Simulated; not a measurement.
## Geometry relaxation of CO

The run: geometry relaxation of CO. Method and program: PBE0/def2-SVP, RKS.

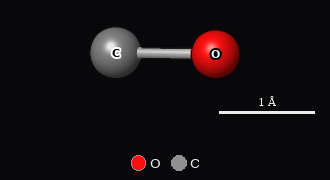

*The structure as given in the input (ball-and-stick view, seen at a tilt).*

Bond lengths as drawn: C–O 1.16 Å.

### The input
```yaml
crystal:
  periodic: [false, false, false]
  atoms:
    - {symbol: O, position_ang: [-0.573800, -2.908000, -0.552000]}
    - {symbol: C, position_ang: [-0.306900, -1.816900, -0.256100]}
basis:
  gaussian:
    orbitals: def2-SVP
relax: {}
hamiltonian:
  xc: pbe0
```

Machine: 1 thread of Arm Neoverse V2, 128 GiB of memory available, shared host.

Launched with:
```bash
dft run job.yaml --threads 1 --pin off --max-ram 3480MiB --events-out events.jsonl --progress --plain --runs-dir runs
```

### The program's output
```
The last accepted step is kept in runs//last_step.txt (removed where the run ends without a failure and the disk answers)
Functional definition: PBE0
  name "PBE0"
  parameter a = 0.25
  parameter kappa = 0.804
  parameter beta = 0.06672455060314922
  exchange = (1 - a)*pbe_x(kappa = kappa, mu = beta*pi^2/3) + a*exact_x
  correlation = pbe_c(beta = beta)
303 factors; integrals over basis functions are off by at most 1.9e-4 eV
mean field evaluation 1: about -3076.2359 eV, gradient 2.7e1 eV
mean field evaluation 2: about -3071.7902 eV, gradient 5.7e1 eV
mean field evaluation 4: about -3077.4317 eV, gradient 4.9e-1 eV
mean field evaluation 8: about -3077.4334 eV, gradient 6.6e-4 eV
mean field -3077.43343245 eV, -113.0935926833 hartree, gradient 5.0e-5 eV, S^2 0.000000; 0 other end points of the search recorded, 0 dependent functions left out
the calculation of the forces begins
reference -3077.43344203 eV, -113.0935930355 hartree; 7, 7 occupied and 21, 21 virtual orbitals, 303 factors
relax step   1: F+E_penalty+E_count = -3077.43343245 eV  Δ(F+E_penalty+E_count) = +0.000e0 eV  max|allowed force component| = 3.660e0 eV/Å  Δτ_max = 0.0000 Å  (20 SCF iters, accepted)
these checks for a lower state are left out or cut short: starts, cluster_reference, orbital_swaps, neighbouring_geometries, increment
303 factors; integrals over basis functions are off by at most 1.5e-4 eV
mean field evaluation 16: about -3077.5013 eV, gradient 1.5e-5 eV
mean field -3077.50130534 eV, -113.0960869659 hartree, gradient 1.5e-5 eV, S^2 0.000000; 0 other end points of the search recorded, 0 dependent functions left out
the calculation of the forces begins
reference -3077.50131492 eV, -113.0960873179 hartree; 7, 7 occupied and 21, 21 virtual orbitals, 303 factors
relax step   2: F+E_penalty+E_count = -3077.50130534 eV  Δ(F+E_penalty+E_count) = -6.787e-2 eV  max|allowed force component| = 8.358e-2 eV/Å  Δτ_max = 0.0171 Å  (21 SCF iters, accepted)
these checks for a lower state are left out or cut short: starts, cluster_reference, orbital_swaps, neighbouring_geometries, increment
303 factors; integrals over basis functions are off by at most 1.5e-4 eV
mean field -3077.50133539 eV, -113.0960880701 hartree, gradient 3.3e-5 eV, S^2 0.000000; 0 other end points of the search recorded, 0 dependent functions left out
the calculation of the forces begins
reference -3077.50134496 eV, -113.0960884221 hartree; 7, 7 occupied and 21, 21 virtual orbitals, 303 factors
relax step   3: F+E_penalty+E_count = -3077.50133539 eV  Δ(F+E_penalty+E_count) = -3.005e-5 eV  max|allowed force component| = 6.682e-3 eV/Å  Δτ_max = 0.0004 Å  (16 SCF iters, accepted)
303 factors; integrals over basis functions are off by at most 1.5e-4 eV
mean field evaluation 32: about -3077.5013 eV, gradient 4.7e-4 eV
```

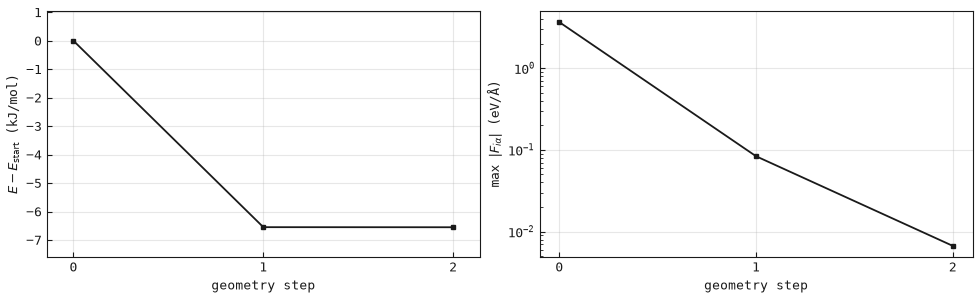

*Progress of the relaxation, step by step (the first geometry is step 0 here and step 1 in the log).*

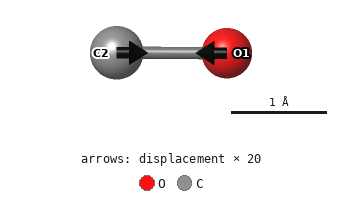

*The starting structure with the displacements as black arrows, magnified 20 times (ball-and-stick view, seen on its broad side). The two geometries are laid on each other by the best rigid fit.*

The largest moves after the best rigid fit, 0.017 Å, are those of O1 and C2. Largest moves by element: C 0.017 Å, O 0.017 Å. Distances before and after: O1–C2 1.162 → 1.128 Å. After 2 geometry steps the energy has fallen by 6.55 kJ/mol. The largest force component goes from 3.7 to 0.0067 eV/Å. (Atoms are counted from 1 in the order of the input.)

```
mean field -3077.50133539 eV, -113.0960880701 hartree, gradient 3.3e-5 eV, S^2 0.000000; 1 other end points of the search recorded, 0 dependent functions left out
the calculation of the forces begins
reference -3077.50134496 eV, -113.0960884221 hartree; 7, 7 occupied and 21, 21 virtual orbitals, 303 factors
Total energy: -3077.50134496 eV, -113.0960884221 hartree
Atom 0 at    -0.569955    -2.892280    -0.547737 Å, force     0.001634     0.006682     0.001812 eV/Å
Atom 1 at    -0.310745    -1.832620    -0.260363 Å, force    -0.001634    -0.006682    -0.001812 eV/Å
Dipole moment:    -0.009905    -0.040494    -0.010982 e Å
```

### Trajectory as extended XYZ (Å, eV, eV/Å), 3 frames, from step=1 to step=3
```
2
Properties=species:S:1:pos:R:3:forces:R:3 step=1 energy=-3077.43343
O    -0.5738   -2.9080   -0.5520    0.8954   3.6603   0.9927
C    -0.3069   -1.8169   -0.2561   -0.8954  -3.6603  -0.9927
2
Properties=species:S:1:pos:R:3:forces:R:3 step=2 energy=-3077.50130
O    -0.5699   -2.8919   -0.5476   -0.0204  -0.0836  -0.0227
C    -0.3108   -1.8330   -0.2605    0.0204   0.0836   0.0227
2
Properties=species:S:1:pos:R:3:forces:R:3 step=3 energy=-3077.50133
O    -0.5700   -2.8923   -0.5477    0.0016   0.0067   0.0018
C    -0.3107   -1.8326   -0.2604   -0.0016  -0.0067  -0.0018
```

### Key numbers

| quantity | value |
| --- | --- |
| outcome | converged |
| total energy | −113.096088 hartree |
| basis functions | 28 |
| largest force | 0.007 eV/Å |
| SCF solution under orbital rotations | stable |
| dipole moment | 0.21 D |
| wall time | 0.99 s |
| peak memory | 0.083 GiB |
